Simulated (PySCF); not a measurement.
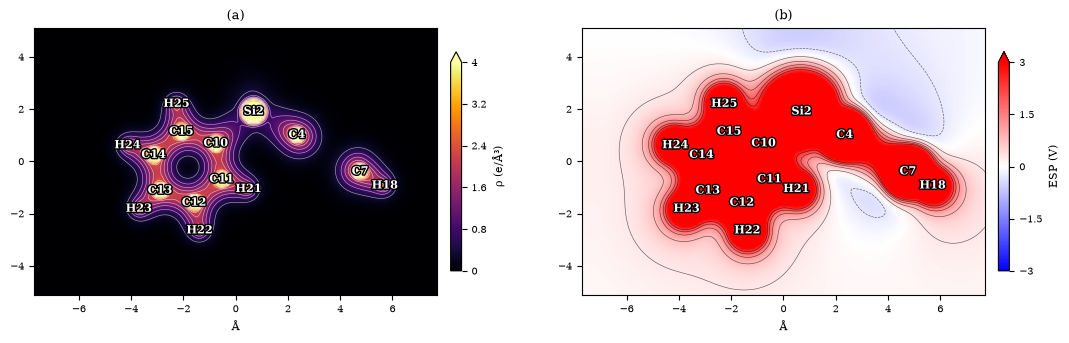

Figure. C12H10Cl2Si (SMILES Cl[Si](Cl)(c1ccccc1)c1ccccc1). (a) electron density; (b) electrostatic potential on the plane of atoms C13, C12 and H22.

Geometry: GFN2-xTB.

Method: PySCF 2.14.0, PBE0/6-31G*, SCF density, gas phase, non-relativistic.

The calculation's input:

```
{"job": {"xc": "PBE0", "basis": "6-31G*", "kind": "nmr", "pop": true}, "charge": 0, "multiplicity": 1}
Cl     0.157870    -3.288472    -0.283815
Si     0.252306    -1.362777    -0.933801
Cl     0.752228    -1.379874    -2.906140
C     -1.430317    -0.532698    -0.711035
C     -2.274411    -0.895478     0.336950
C     -3.490841    -0.264528     0.522013
C     -3.886531     0.746023    -0.338074
C     -3.059063     1.120595    -1.383297
C     -1.843117     0.487955    -1.565558
C      1.596211    -0.447247     0.036958
C      1.293559     0.684439     0.790881
C      2.277502     1.351181     1.497954
C      3.585155     0.897577     1.463795
C      3.903379    -0.225989     0.719372
C      2.917589    -0.890342     0.013793
H     -1.974440    -1.684183     1.011173
H     -4.132220    -0.562015     1.338739
H     -4.836974     1.238860    -0.195199
H     -3.362330     1.907396    -2.058472
H     -1.204592     0.784974    -2.384497
H      0.274808     1.044055     0.821422
H      2.023366     2.227108     2.076786
H      4.354250     1.418223     2.015141
H      4.921833    -0.584462     0.688835
H      3.173846    -1.766176    -0.564790
```

Command:

```sh
OMP_NUM_THREADS=1 python ens_run.py task.json out
```

Question: Interpret the plot.

Answer: The section cuts through Si, C and H sites. C–C (1.38 Å): the density is about 2.1 e/Å³ at the midpoint. C–Si (1.89 Å): ρ is about 0.97 e/Å³ halfway. C–H (1.08 Å): ρ at the midpoint is about 2 e/Å³. Outside the dense part of the molecule the potential is most negative (−0.6 V) near C4.

Time and hardware: the PBE0/6-31G* NMR shielding run behind this (25 atoms in its input) needed 80 s on one thread of Intel Xeon 6975P-C, with a peak memory of 1.2 GiB. The host was shared with other jobs, which can slow a run.
